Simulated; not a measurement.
# Structure: 2H-WSeTe monolayer

2H-WSeTe monolayer; a = 3.396 Å in the plane. The picture shows the structure after relaxing cell and atoms with PBE with D3(BJ) dispersion.

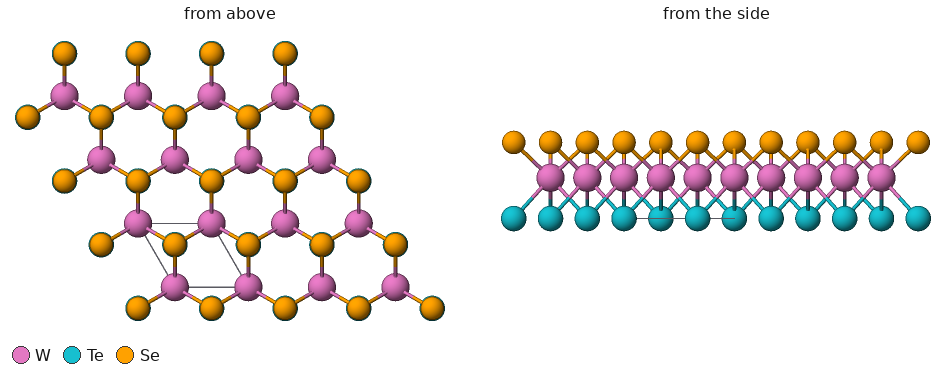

From bottom to top the planes hold Te, W, Se, and the layer measures 3.51 Å from the lowest to the highest nuclei. Around each W lie three Se and three Te, at the corners of a distorted trigonal prism, three at 2.55 Å and three at 2.72 Å. Seen from above, the lower neighbours of W hide right under the upper ones, as in any trigonal prism that stands upright.

Cost of the run (cell relaxation, PBE-D3(BJ), TeWSe, 3 atoms, k-mesh 12×12×1, cutoff 420 eV): 51 s of wall time on 2 threads of Arm Neoverse V2, shared host.
